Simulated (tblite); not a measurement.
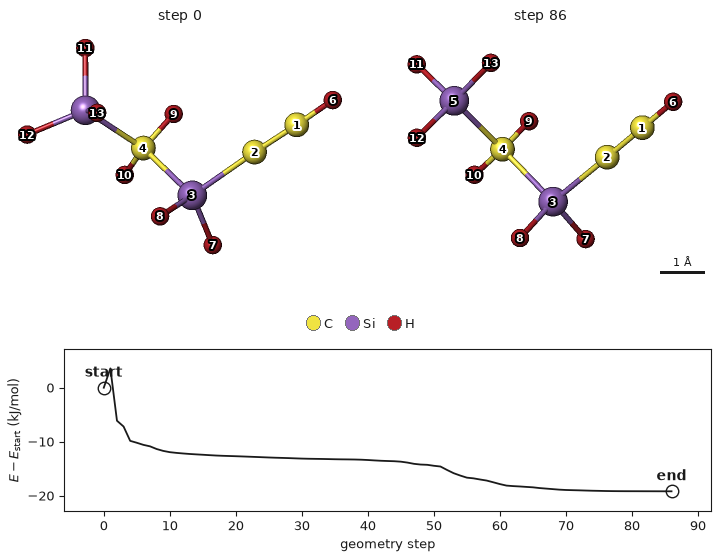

First and last geometry of a relaxation of C$_{3}$H$_{8}$Si$_{2}$, with the history of the run. A ball-and-stick model, seen at a tilt.

Method: tblite 0.8.0, GFN2-xTB geometry optimisation, gas phase. 

**What do the curves and the structures tell?**

It converged. H13 moves most after the best rigid fit: 1.49 Å. Largest moves by element: H 1.49 Å, C 0.47 Å, Si 0.29 Å. Among the contacts that change: C2–Si3 1.822 → 1.851 Å, C4–Si5 1.874 → 1.899 Å, Si5–H11 1.487 → 1.468 Å, C4–H9 1.109 → 1.091 Å. Bond angles that change, for instance: H9–C4–H10 111.6° → 106.0°, Si3–C4–H9 103.5° → 108.7°, Si3–C4–Si5 111.1° → 115.7°. Among other motions, groups turn about C4–Si5 by about 45°, Si3–C4 by about 30°. After 86 geometry steps the energy has fallen by 19.2 kJ/mol.

```
step  E − E(0), kJ/mol
   0              0.00
   1              3.57
   2             -6.11
   3             -7.19
   4             -9.84
   5            -10.19
   6            -10.58
   7            -10.85
   8            -11.35
   9            -11.70
  10            -11.93
  14            -12.34
  18            -12.60
  22            -12.77
  26            -12.96
  30            -13.12
  34            -13.21
  38            -13.29
  42            -13.52
  46            -13.86
  50            -14.45
  54            -16.26
  58            -17.19
  62            -18.21
  66            -18.58
  70            -18.93
  74            -19.07
  78            -19.15
  82            -19.17
  86            -19.18
```

The GFN2-xTB geometry optimisation behind this (13 atoms in its input) needed 0.46 s of wall time on one thread of Intel Xeon Platinum 8488C, with a peak memory of 0.18 GiB. The host was shared with other jobs.
